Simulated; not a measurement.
# BP (model cell, started as NiAs type): a soft mode frozen in, part 2 of 3

Wanted: the energy along a soft mode of BP (model cell, started as NiAs type) and the structure at the end.

DFT PBE, scalar-relativistic, plane waves, PAW; PAW set soft_1.

So far, highest frequency on the path or at a solved wavevector (cm⁻¹): step 2 (phonons on a q mesh) 489. Also lowest frequency on the path (cm⁻¹): step 2 -441.

The structure was built from a prototype and need not be the compound's stable phase.

### Step 5. Energy along the mode, all amplitudes (two of the runs are shown above)

An imaginary frequency means negative curvature, so the energy should fall and then rise again as anharmonic terms take over.

This step gave:

- depth at the lowest point sampled: 158.5 meV/atom
- largest atomic shift at that point: 0.6 Å

The energy from the parent by largest atomic shift:

```csv
largest atomic shift (Å),energy from the parent (meV/atom)
0.000,0
0.040,-1.23
0.080,-4.84
0.140,-14.3
0.220,-33.1
0.320,-64.0
0.450,-109
0.600,-159
```

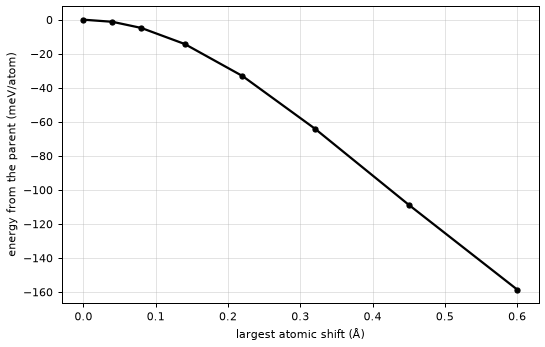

Energy from the parent, plotted against largest atomic shift.

Displacement at unit largest shift by atom:

```csv
atom,x (Å),y (Å),z (Å),size
B1,0.00,0.00,0.50,0.50
B2,0.00,0.00,0.50,0.50
B3,0.00,0.00,-1.00,1.00
B4,0.00,0.00,0.50,0.50
B5,0.00,0.00,0.50,0.50
B6,0.00,0.00,-1.00,1.00
P7,0.00,0.00,0.00,0.00
P8,0.00,0.00,0.00,0.00
P9,0.00,0.00,0.00,0.00
P10,0.00,0.00,0.00,0.00
P11,0.00,0.00,0.00,0.00
P12,0.00,0.00,0.00,0.00
```

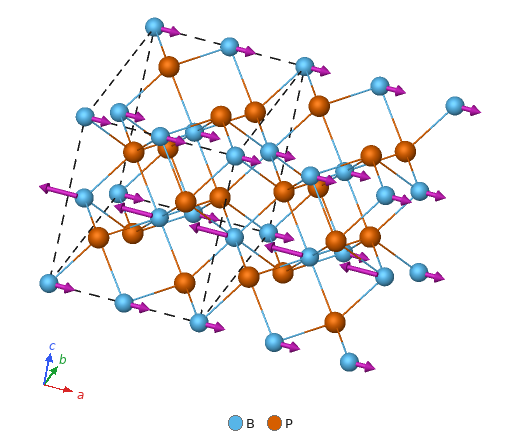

Displacement at unit largest shift as arrows, the longest 1 Å. 2×1×1 cells are drawn. Some periodic images of atoms are drawn too.

The lowest of the steps tried is the last one, at 0.6 Å, 159 meV/atom below the parent; the bottom of the well need not coincide with a step.

### Step 6. Relaxation from the frozen mode

Starting from the lowest point found, all atoms and the cell are let go, so that strain and other modes of the same symmetry can join in.

Input file input.yaml:

```yaml
crystal:
  lattice:
    - [0.0, 0.0, 5.077006975]
    - [4.5993335325, 2.6554264531, 0.0]
    - [1.0e-10, 5.3108529062, 0.0]
  atoms:
    - { symbol: B, position: [0.0590942196, 0.6666668679, 0.6666664654] }
    - { symbol: B, position: [0.0590942196, 2.012e-07, -2.012e-07] }
    - { symbol: B, position: [-0.1181798652, 0.3333329309, 0.3333337358] }
    - { symbol: B, position: [0.5590942196, 0.6666664654, 0.6666668679] }
    - { symbol: B, position: [0.5590942196, -2.012e-07, 2.012e-07] }
    - { symbol: B, position: [0.3818201348, 0.3333337358, 0.3333329309] }
    - { symbol: P, position: [0.2499998832, 1.0, 0.3333333333] }
    - { symbol: P, position: [0.2499998832, 0.3333333333, 0.6666666667] }
    - { symbol: P, position: [0.2500002336, 0.6666666667, 0.0] }
    - { symbol: P, position: [0.7499998832, 0.3333333333, 1.0] }
    - { symbol: P, position: [0.7499998832, 0.6666666667, 0.3333333333] }
    - { symbol: P, position: [0.7500002336, 0.0, 0.6666666667] }
kpoints:
  mp_grid: { grid: [8, 9, 9] }
hamiltonian:
  xc: pbe
  pseudopotentials: { kind: paw, paw: { folder: soft_1 } }
scf:
  occupations: { method: methfessel_paxton, width: 0.2 }
output:
  forces: true
  stress: true
  eigenvalues: true
relax:
  adjacent_minimum: "off"
  f_tol: 0.002
  max_steps: 120
  cell: { stress_tol: 0.03 }
```

The run is started by

```sh
dft run input.yaml --threads 4 --pin off --max-ram 10240MiB --backend cpu --events-out ev --progress --plain --runs-dir out
```

Numbers of over 12 decimals in the logs are rounded to 6 here.

Output:

```text
[...]
Crystal: 12 atoms, lattice volume = 124.013 Å³
Basis set: ecut = 420 eV, 2387 PW (Γ), exchange–correlation on 72×72×72 points (8 copies of the dense FFT grid, shifted against one another)
Bands: 36, of which v1, the nominal top of the filled ones, is band 24 counted from 1 (23 counted from 0)
Symmetry: 12 space group operations
[...]
k-points: 60 of 648 (time reversal used)
[...]
SCF iter   1: F=—  HF=-5464.656654 eV  |F-HF|=—  |Δ(HF+E_count)|=         —  Δρ=7.44e-2  dr2=7.41e0  ethr=3.10e-3  ⟨swp⟩=6.5  Hψ=11001  notcnv=0
[...]
SCF iter   7: F=-5462.319645 eV  HF=-5462.319645 eV  |F-HF|=7.71e-9  |Δ(HF+E_count)|=   2.84e-7  S|Δr|=    0.00e0  Δρ=5.45e-6  dr2=2.28e-8  ethr=2.08e-10  ⟨swp⟩=12.8  Hψ=11380  notcnv=0
SCF 1 converged in 7 iterations: F = -5462.319645 eV  dr2 = 2.28e-8
[...]
relax step   1: F+E_penalty+E_count = -5462.31964462 eV  Δ(F+E_penalty+E_count) = +0.000e0 eV  max|allowed force component| = 1.235e0 eV/Å  Δτ_max = 0.0000 Å  P = +7.945 GPa  Ω = 124.013 Å³  (7 SCF iters, dr2 threshold 1.00e-7 eV, accepted)
Crystal: 12 atoms, lattice volume = 131.769 Å³
Basis set: ecut = 420 eV, 2543 PW (Γ), exchange–correlation on 72×72×72 points (8 copies of the dense FFT grid, shifted against one another)
[...]
SCF iter   6: F=-5463.570301 eV  HF=-5463.570301 eV  |F-HF|=3.86e-8  |Δ(HF+E_count)|=   1.22e-6  S|Δr|=    0.00e0  Δρ=1.09e-5  dr2=1.38e-7  ethr=2.50e-9  ⟨swp⟩=8.1  Hψ=10239  notcnv=0
SCF 2 converged in 6 iterations: F = -5463.570301 eV  dr2 = 1.38e-7
[...]
relax step   2: F+E_penalty+E_count = -5463.57030149 eV  Δ(F+E_penalty+E_count) = -1.251e0 eV  max|allowed force component| = 1.506e0 eV/Å  Δτ_max = 0.1555 Å  P = +0.613 GPa  Ω = 131.769 Å³  energy of the carried Pulay correction = -3.669e-3 eV  (6 SCF iters, dr2 threshold 1.20e-6 eV, accepted)
Crystal: 12 atoms, lattice volume = 135.371 Å³
Basis set: ecut = 420 eV, 2629 PW (Γ), exchange–correlation on 72×72×72 points (8 copies of the dense FFT grid, shifted against one another)
[...]
SCF iter   6: F=-5464.471315 eV  HF=-5464.471315 eV  |F-HF|=7.78e-8  |Δ(HF+E_count)|=   7.83e-7  S|Δr|=    0.00e0  Δρ=1.13e-5  dr2=1.47e-7  ethr=2.50e-9  ⟨swp⟩=8.4  Hψ=10539  notcnv=0
SCF 3 converged in 6 iterations: F = -5464.471315 eV  dr2 = 1.47e-7
[...]
relax step   3: F+E_penalty+E_count = -5464.47131528 eV  Δ(F+E_penalty+E_count) = -9.010e-1 eV  max|allowed force component| = 1.085e0 eV/Å  Δτ_max = 0.1924 Å  P = +0.528 GPa  Ω = 135.371 Å³  energy of the carried Pulay correction = -5.298e-3 eV  (6 SCF iters, dr2 threshold 1.20e-6 eV, accepted)
[... from here on, the SCF cycles and remarks between the steps are left out ...]
relax step   4: F+E_penalty+E_count = -5465.28108527 eV  Δ(F+E_penalty+E_count) = -8.098e-1 eV  max|allowed force component| = 9.143e-1 eV/Å  Δτ_max = 0.1624 Å  P = +0.080 GPa  Ω = 143.635 Å³  energy of the carried Pulay correction = -8.871e-3 eV  (6 SCF iters, dr2 threshold 1.20e-6 eV, accepted)
relax step   5: F+E_penalty+E_count = -5466.74726159 eV  Δ(F+E_penalty+E_count) = -1.466e0 eV  max|allowed force component| = 1.253e0 eV/Å  Δτ_max = 0.1990 Å  P = +1.254 GPa  Ω = 154.310 Å³  energy of the carried Pulay correction = -1.318e-2 eV  (6 SCF iters, dr2 threshold 1.20e-6 eV, accepted)
relax step   6: F+E_penalty+E_count = -5468.36579339 eV  Δ(F+E_penalty+E_count) = -1.619e0 eV  max|allowed force component| = 8.692e-1 eV/Å  Δτ_max = 0.1821 Å  P = -0.433 GPa  Ω = 166.304 Å³  energy of the carried Pulay correction = -1.764e-2 eV  (7 SCF iters, dr2 threshold 1.20e-6 eV, accepted)
relax step   7: F+E_penalty+E_count = -5469.13456506 eV  Δ(F+E_penalty+E_count) = -7.688e-1 eV  max|allowed force component| = 3.637e-1 eV/Å  Δτ_max = 0.1176 Å  P = +0.335 GPa  Ω = 172.934 Å³  energy of the carried Pulay correction = -1.996e-2 eV  (6 SCF iters, dr2 threshold 1.20e-6 eV, accepted)
relax step   8: F+E_penalty+E_count = -5469.38933148 eV  Δ(F+E_penalty+E_count) = -2.548e-1 eV  max|allowed force component| = 1.226e-1 eV/Å  Δτ_max = 0.0412 Å  P = +0.616 GPa  Ω = 178.734 Å³  energy of the carried Pulay correction = -2.191e-2 eV  (5 SCF iters, dr2 threshold 1.20e-6 eV, accepted)
relax step   9: F+E_penalty+E_count = -5469.43218099 eV  Δ(F+E_penalty+E_count) = -4.285e-2 eV  max|allowed force component| = 1.258e-3 eV/Å  Δτ_max = 0.0154 Å  P = -0.195 GPa  Ω = 184.258 Å³  energy of the carried Pulay correction = -2.369e-2 eV  (5 SCF iters, dr2 threshold 1.20e-6 eV, accepted)
relax step  10: F+E_penalty+E_count = -5469.43246313 eV  Δ(F+E_penalty+E_count) = -2.821e-4 eV  max|allowed force component| = 5.711e-4 eV/Å  Δτ_max = 0.0002 Å  P = +0.009 GPa  Ω = 183.924 Å³  energy of the carried Pulay correction = -2.359e-2 eV  (4 SCF iters, dr2 threshold 1.73e-7 eV, accepted)
relax step  11: F+E_penalty+E_count = -5469.83227684 eV  Δ(F+E_penalty+E_count) = -3.998e-1 eV  max|allowed force component| = 5.711e-4 eV/Å  Δτ_max = 0.0000 Å  P = +1.580 GPa  Ω = 183.924 Å³  stress off target by 3.57e0 GPa  SCF on the basis re-selected at this cell (its energy is not comparable with the rows above)  (7 SCF iters)
relax step  12: F+E_penalty+E_count = -5469.95353449 eV  Δ(F+E_penalty+E_count) = -1.213e-1 eV  max|allowed force component| = 2.390e-3 eV/Å  Δτ_max = 0.0001 Å  P = +0.964 GPa  Ω = 190.933 Å³  energy of the carried Pulay correction = -2.515e-3 eV  (5 SCF iters, dr2 threshold 1.20e-6 eV, accepted)
relax step  13: F+E_penalty+E_count = -5470.02809820 eV  Δ(F+E_penalty+E_count) = -7.456e-2 eV  max|allowed force component| = 1.689e-3 eV/Å  Δτ_max = 0.0001 Å  P = +0.561 GPa  Ω = 197.839 Å³  energy of the carried Pulay correction = -5.940e-3 eV  (5 SCF iters, dr2 threshold 1.20e-6 eV, accepted)
relax step  14: F+E_penalty+E_count = -5470.06906880 eV  Δ(F+E_penalty+E_count) = -4.097e-2 eV  max|allowed force component| = 7.749e-4 eV/Å  Δτ_max = 0.0001 Å  P = +0.259 GPa  Ω = 204.603 Å³  energy of the carried Pulay correction = -1.041e-2 eV  (5 SCF iters, dr2 threshold 1.20e-6 eV, accepted)
relax step  15: F+E_penalty+E_count = -5470.08567348 eV  Δ(F+E_penalty+E_count) = -1.660e-2 eV  max|allowed force component| = 6.347e-5 eV/Å  Δτ_max = 0.0001 Å  P = +0.050 GPa  Ω = 211.435 Å³  energy of the carried Pulay correction = -1.515e-2 eV  (5 SCF iters, dr2 threshold 1.20e-6 eV, accepted)
relax step  16: F+E_penalty+E_count = -5470.08623470 eV  Δ(F+E_penalty+E_count) = -5.612e-4 eV  max|allowed force component| = 5.656e-6 eV/Å  Δτ_max = 0.0000 Å  P = +0.012 GPa  Ω = 214.047 Å³  energy of the carried Pulay correction = -1.689e-2 eV  (5 SCF iters, dr2 threshold 1.38e-7 eV, accepted)
relax step  17: F+E_penalty+E_count = -5470.08592643 eV  Δ(F+E_penalty+E_count) = +3.083e-4 eV  max|allowed force component| = 5.210e-6 eV/Å  Δτ_max = 0.0000 Å  P = +0.002 GPa  Ω = 214.645 Å³  energy of the carried Pulay correction = -1.728e-2 eV  (5 SCF iters, dr2 threshold 4.78e-9 eV, accepted)
relax step  18: F+E_penalty+E_count = -5470.12820717 eV  Δ(F+E_penalty+E_count) = -4.228e-2 eV  max|allowed force component| = 5.097e-6 eV/Å  Δτ_max = 0.0000 Å  P = +0.152 GPa  Ω = 214.645 Å³  stress off target by 4.28e-1 GPa  SCF on the basis re-selected at this cell (its energy is not comparable with the rows above)  (6 SCF iters)
relax step  19: F+E_penalty+E_count = -5470.13857655 eV  Δ(F+E_penalty+E_count) = -1.037e-2 eV  max|allowed force component| = 5.884e-5 eV/Å  Δτ_max = 0.0000 Å  P = +0.114 GPa  Ω = 220.724 Å³  energy of the carried Pulay correction = -1.914e-3 eV  (5 SCF iters, dr2 threshold 4.58e-7 eV, accepted)
relax step  20: F+E_penalty+E_count = -5470.14188853 eV  Δ(F+E_penalty+E_count) = -3.312e-3 eV  max|allowed force component| = 4.440e-5 eV/Å  Δτ_max = 0.0000 Å  P = +0.051 GPa  Ω = 227.391 Å³  energy of the carried Pulay correction = -4.607e-3 eV  (6 SCF iters, dr2 threshold 1.30e-7 eV, accepted)
relax step  21: F+E_penalty+E_count = -5470.14154285 eV  Δ(F+E_penalty+E_count) = +3.457e-4 eV  max|allowed force component| = 1.672e-5 eV/Å  Δτ_max = 0.0000 Å  P = +0.005 GPa  Ω = 229.422 Å³  energy of the carried Pulay correction = -5.571e-3 eV  (6 SCF iters, dr2 threshold 1.21e-8 eV, accepted)
relax step  22: F+E_penalty+E_count = -5470.14093337 eV  Δ(F+E_penalty+E_count) = +6.095e-4 eV  max|allowed force component| = 1.193e-5 eV/Å  Δτ_max = 0.0000 Å  P = -0.011 GPa  Ω = 230.919 Å³  energy of the carried Pulay correction = -6.327e-3 eV  (6 SCF iters, dr2 threshold 2.28e-9 eV, accepted)
relax step  23: F+E_penalty+E_count = -5470.14967712 eV  Δ(F+E_penalty+E_count) = -8.744e-3 eV  max|allowed force component| = 1.346e-5 eV/Å  Δτ_max = 0.0000 Å  P = -0.003 GPa  Ω = 230.919 Å³  stress off target by 6.39e-2 GPa  SCF on the basis re-selected at this cell (its energy is not comparable with the rows above)  (6 SCF iters)
relax step  24: F+E_penalty+E_count = -5470.15022037 eV  Δ(F+E_penalty+E_count) = -5.432e-4 eV  max|allowed force component| = 2.019e-5 eV/Å  Δτ_max = 0.0000 Å  P = -0.007 GPa  Ω = 234.261 Å³  energy of the carried Pulay correction = -8.891e-4 eV  (6 SCF iters, dr2 threshold 1.02e-8 eV, accepted)
relax step  25: F+E_penalty+E_count = -5470.14981167 eV  Δ(F+E_penalty+E_count) = +4.087e-4 eV  max|allowed force component| = 1.207e-5 eV/Å  Δτ_max = 0.0000 Å  P = -0.004 GPa  Ω = 236.200 Å³  energy of the carried Pulay correction = -1.459e-3 eV  (8 SCF iters, accepted)
relax step  26: F+E_penalty+E_count = -5470.14972699 eV  Δ(F+E_penalty+E_count) = +8.468e-5 eV  max|allowed force component| = 5.798e-6 eV/Å  Δτ_max = 0.0000 Å  P = -0.001 GPa  Ω = 236.486 Å³  energy of the carried Pulay correction = -1.547e-3 eV  (6 SCF iters, accepted)
[...]
SCF iter   5: F=-5470.151449 eV  HF=-5470.151449 eV  |F-HF|=2.73e-12  |Δ(HF+E_count)|=  7.73e-11  S|Δr|=    0.00e0  Δρ=1.16e-7  dr2=2.17e-11  ethr=1.00e-12  ⟨swp⟩=11.4  Hψ=11733  notcnv=0
SCF 27 converged in 5 iterations: F = -5470.151449 eV  dr2 = 2.17e-11
[...]
relax step  27: F+E_penalty+E_count = -5470.15144909 eV  Δ(F+E_penalty+E_count) = -1.722e-3 eV  max|allowed force component| = 5.785e-6 eV/Å  Δτ_max = 0.0000 Å  P = -0.001 GPa  Ω = 236.486 Å³  stress off target by 1.07e-2 GPa  SCF on the basis re-selected at this cell (its energy is not comparable with the rows above)  (5 SCF iters)
[...]
SCF converged after 5 iterations
[...]
Free energy (F): -5470.151449 eV
[...]
Internal energy: -5470.152333 eV  (E = F + TS)
E sigma→0 (E₀):  -5470.151670 eV
Entropy (-TS):   0.000884 eV (0.074 meV/atom)
Fermi energy:    3.595775 eV
Step filling:    the computed levels leave a gap of 0.5838 eV = 2.9 smearing widths at the electron count; against every level under it full and every level over it empty, smearing changes F+E_penalty+E_count by +0.178 meV and its σ→0 estimate by -0.043 meV
[...]
--- Stress (GPa, compression-positive) ---
       -0.006906      -0.000000      -0.000000
       -0.000000      -0.006906       0.000000
       -0.000000       0.000000       0.010722
  P = ⅓ Tr σ = -0.0010 GPa (-0.010 kbar)
--- Band table (eV; the first three rows and the last of 60) ---
  k-point 0: bands = [... 20 lower, 3.2077, 3.2077, 3.2077, 3.2077, 3.8058, 3.8058, 4.4626, 4.4626, ... 8 higher]
  k-point 1: bands = [... 20 lower, 2.6296, 2.8948, 2.9350, 3.0269, 4.2051, 4.2864, 4.5782, 4.7315, ... 8 higher]
  k-point 2: bands = [... 20 lower, 1.8237, 2.4574, 2.4981, 2.5999, 4.5939, 4.6763, 5.0890, 5.4140, ... 8 higher]
  k-point 59: bands = [... 20 lower, 0.8330, 0.8330, 0.8330, 0.8330, 6.3844, 6.3844, 6.3844, 6.3844, ... 8 higher]
--- Relaxed structure (23 steps of the walk, 23 accepted, 4 SCFs on fresh bases) ---
  F+E_penalty+E_count = -5470.15144909 eV   max|allowed force component| = 5.785e-6 eV/Å   (the final SCF, on the basis selected at the relaxed cell)
  cell:  # Å, volume = 236.4858 Å³
    - [0, 0, 8.811434]
    - [4.821083, 2.783453, 0]
    - [5.241075944065761e-11, 5.566907, 0]
  atoms:
    - { symbol: B, position: [0.208335, 0.666667, 0.666667] }
    - { symbol: B, position: [0.208335, 4.6575969784295435e-18, -6.040738162262903e-18] }
    - { symbol: B, position: [-0.291665, 0.333333, 0.333333] }
    - { symbol: B, position: [0.708335, 0.666667, 0.666667] }
    - { symbol: B, position: [0.708335, -5.3136484068684684e-18, 3.930480753255507e-18] }
    - { symbol: B, position: [0.208335, 0.333333, 0.333333] }
    - { symbol: P, position: [0.208335, 1.000000, 0.333333] }
    - { symbol: P, position: [0.208335, 0.333333, 0.666667] }
    - { symbol: P, position: [0.208335, 0.666667, 8.517482441572355e-9] }
    - { symbol: P, position: [0.708335, 0.333333, 1.000000] }
    - { symbol: P, position: [0.708335, 0.666667, 0.333333] }
    - { symbol: P, position: [0.708335, 8.517482440907234e-9, 0.666667] }
```

The job ended after 4.6 min (4 threads of Arm Neoverse V1, shared host; peak memory 0.68 GiB).

Relaxation path (22 of 27):

```csv
step,energy less that of the first step (eV),largest force component (eV/Å),pressure (GPa),volume (Å³)
1,0.0000,1.2350,7.95,124.01
2,-1.2507,1.5058,0.61,131.77
3,-2.1517,1.0855,0.53,135.37
5,-4.4276,1.2532,1.25,154.31
6,-6.0461,0.8692,-0.43,166.30
7,-6.8149,0.3637,0.33,172.93
8,-7.0697,0.1226,0.62,178.73
10,-7.1128,0.0006,0.01,183.92
11*,-7.5126,0.0006,1.58,183.92
12,-7.6339,0.0024,0.96,190.93
13,-7.7085,0.0017,0.56,197.84
15,-7.7660,0.0001,0.05,211.44
16,-7.7666,0.0000,0.01,214.05
17,-7.7663,0.0000,0.00,214.65
18*,-7.8086,0.0000,0.15,214.65
20,-7.8222,0.0000,0.05,227.39
21,-7.8219,0.0000,0.00,229.42
22,-7.8213,0.0000,-0.01,230.92
23*,-7.8300,0.0000,0.00,230.92
25,-7.8302,0.0000,0.00,236.20
26,-7.8301,0.0000,0.00,236.49
27*,-7.8318,0.0000,0.00,236.49
```

Relaxation steps marked * repeat the geometry before them on a plane-wave basis chosen anew for their cell, so energy and pressure can jump there. Other such steps can lie between the rows shown.

Forces are held to the 12 operations that the run works with; a distortion that breaks them can't arise in this run.

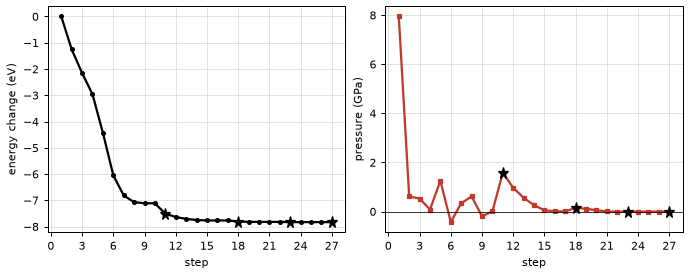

Energy and pressure along the relaxation. Stars mark steps on a basis chosen anew.

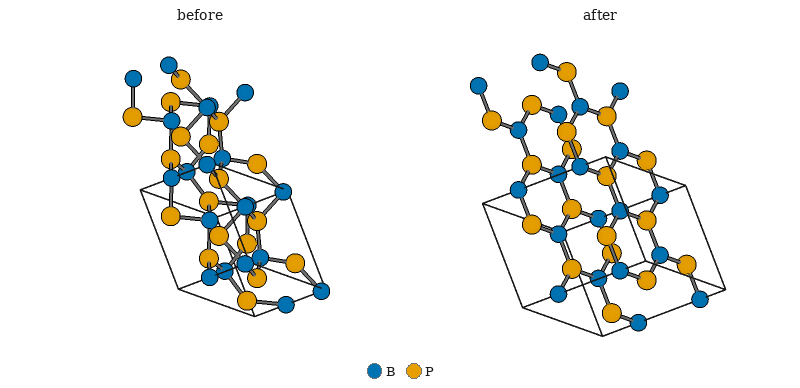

The structure before and after the relaxation, drawn at the same scale.

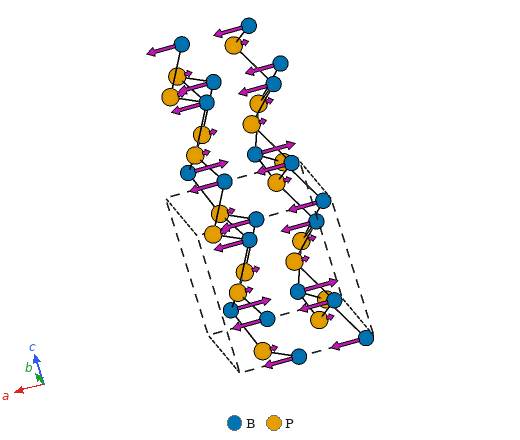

Displacements in the relaxation, scaled, measured against the changing cell; the longest in the cell stands for 1.53 Å. 1×1×2 cells are drawn. Some periodic images of atoms are drawn too.

```csv
cell as run,before,after,change
a (Å),5.077,8.811,+73.6 %
b (Å),5.311,5.567,+4.8 %
c (Å),5.311,5.567,+4.8 %
volume (Å³/atom),10.33,19.71,+90.7 %
```

The atoms that moved most (Å, as changes of fractional coordinates times the final cell):

```csv
atom,dx,dy,dz,length
B3,0.000,0.000,-1.529,1.529
B6,0.000,0.000,-1.529,1.529
B5,0.000,0.000,1.315,1.315
B4,0.000,0.000,1.315,1.315
B1,0.000,0.000,1.315,1.315
B2,0.000,0.000,1.315,1.315
P12,0.000,0.000,-0.367,0.367
P9,0.000,0.000,-0.367,0.367
```

The relaxed structure:

```xyz
12
Lattice="0.0000 0.0000 8.8114 4.8211 2.7835 0.0000 0.0000 5.5669 0.0000" Properties=species:S:1:pos:R:3 pbc="T T T"
B     3.2141    5.5669    1.8357
B     0.0000    0.0000    1.8357
B     1.6070    2.7835   -2.5700
B     3.2141    5.5669    6.2414
B     0.0000    0.0000    6.2414
B     1.6070    2.7835    1.8357
P     4.8211    4.6391    1.8357
P     1.6070    4.6391    1.8357
P     3.2141    1.8556    1.8357
P     1.6070    6.4947    6.2414
P     3.2141    3.7113    6.2414
P     0.0000    3.7113    6.2414
```

This step gave:

```
pressure          : -0.001030 GPa
volume per atom   : 19.71 Å³
gap on the k-mesh : 0.5838 eV
```

The distorted start has space group P6_3cm; the relaxation ends in P6_3/mmc.

(Continued in part 3 of 3.)

[Logs are printed without paths, hosts, clocks, repeated set-up lines and the standing remarks that a program may print on its own settings, such as how far it seeks lower states.]

[Hosts, paths, dates, database ids (printed as entryN), source tags and the programs' standing remarks are cut or masked in the printed files.]
